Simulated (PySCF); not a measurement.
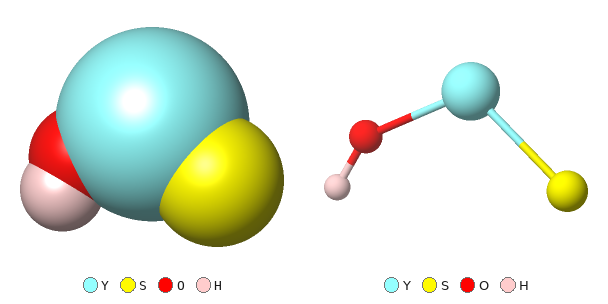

The same structure drawn twice, from different directions.

Charge 0, singlet.

What does the picture show?

It has 4 atoms: 1 hydrogen, 1 oxygen, 1 sulfur and 1 yttrium (HOSY). This geometry has Cs symmetry. All atoms lie on one plane. Coordination: 1 Y bent; 1 O bent.

More results for the same structure follow; atom numbers are the same in all pictures, views and colours differ. The geometry was computed by an optimisation with PBE0/def2-TZVP with core potentials.

## Shape

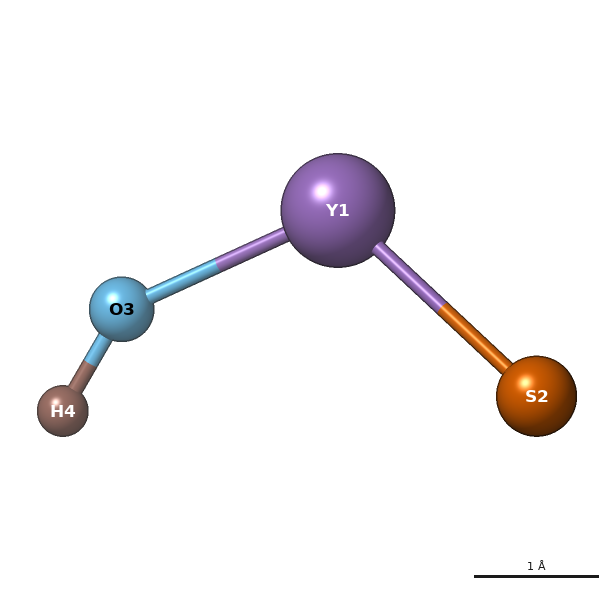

Atoms carry their numbers in the input.

Which atoms are bonded, and how long are the bonds?

```csv
bond,length (Å)
Y1–S2,2.311
Y1–O3,2.009
O3–H4,0.956
```

## Dipole moment

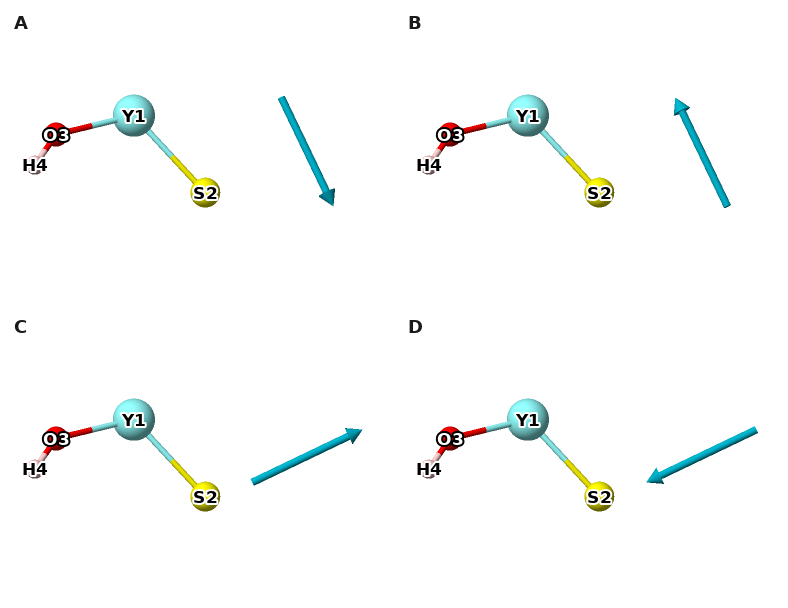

The same molecule four times, each with an arrow. Properties computed with RKS-based PBE0, Y def2-TZVP with ECP28, S def2-TZVP, O def2-TZVP, H def2-TZVP; scalar-relativistic core potentials; density fitting (PySCF 2.14.0).

> Which arrow points along the dipole moment, from the negative to the positive end?

B. The dipole moment is 7.57 D; it points from the side of S2 to the side of O3 (the outermost atoms at the two ends).

## Charges

The questions are on Mulliken charges. Method: RKS-based PBE0, Y def2-TZVP with ECP28, S def2-TZVP, O def2-TZVP, H def2-TZVP; scalar-relativistic core potentials; density fitting (PySCF 2.14.0).

List the Mulliken charges.

```tsv
atom	value (e)
Y1	1.06
S2	−0.63
O3	−0.76
H4	0.32
```

## Vibrations

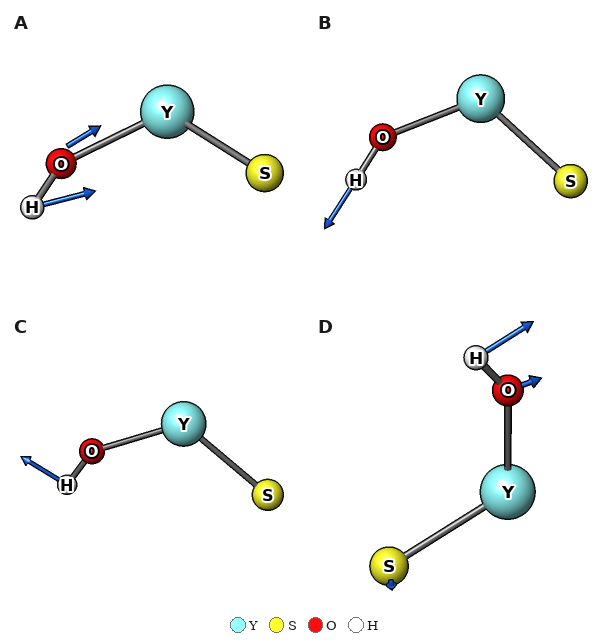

4 normal modes of one molecule or complex, as arrows. Harmonic vibrations computed with RKS-based PBE0, Y def2-TZVP with ECP28, S def2-TZVP, O def2-TZVP, H def2-TZVP; scalar-relativistic core potentials; density fitting (PySCF 2.14.0) at a stationary point of the same level.

> Match the panels to the wavenumbers 123 cm⁻¹, 418 cm⁻¹, 627 cm⁻¹, 3952 cm⁻¹.

A: 627 cm⁻¹, Y–O stretching
B: 3952 cm⁻¹, O–H stretching
C: 418 cm⁻¹, H–O–Y bending
D: 123 cm⁻¹

Mulliken values depend strongly on the basis set and can even reverse the polarity of a bond. The search tried a few shapes and spins; others may lie lower.

Run time: the PySCF run behind this (4 atoms in its input) took 35 s (wall time) on 4 threads of Arm Neoverse V2. The host was shared with other jobs, which can slow a run.
